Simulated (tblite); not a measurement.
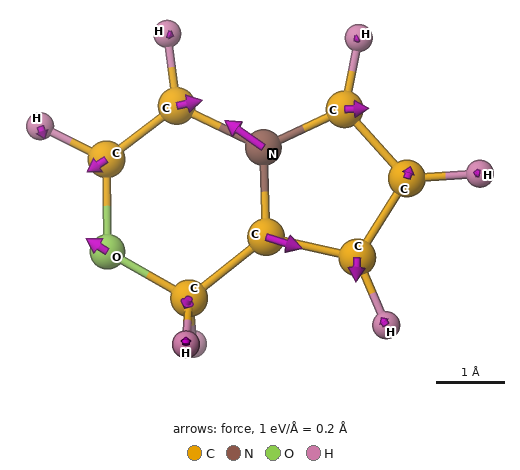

Starting geometry of C7H7NO with the computed forces as purple arrows. A ball-and-stick model, seen face on.

Method: GFN2-xTB geometry optimisation, gas phase (tblite 0.8.0). 

### What follows when this structure is relaxed?

It isn't relaxed: the largest force vector, on the N atom, is 3.60 eV/Å. The final displacements follow the starting forces only in part (cosine between the two patterns 0.48). The energy falls by 8.82 kcal/mol in 23 geometry steps. The largest move after the best rigid fit is that of an H atom, 0.13 Å. Largest moves by element: H 0.13 Å, O 0.06 Å, C 0.06 Å, N 0.02 Å. Some distances before and after: C–N 1.434 → 1.391 Å, C–C 1.458 → 1.497 Å, C–C 1.383 → 1.413 Å, C–N 1.330 → 1.360 Å. Among the angles between lasting bonds that change: C–C–H 116.1° → 122.9°, N–C–C 126.6° → 120.4°, O–C–H 117.4° → 111.3°.

The GFN2-xTB geometry optimisation behind this (16 atoms in its input) took 0.23 s of wall time on one thread of Arm Neoverse N1, with a peak memory of 0.18 GiB. The host was shared with other jobs.
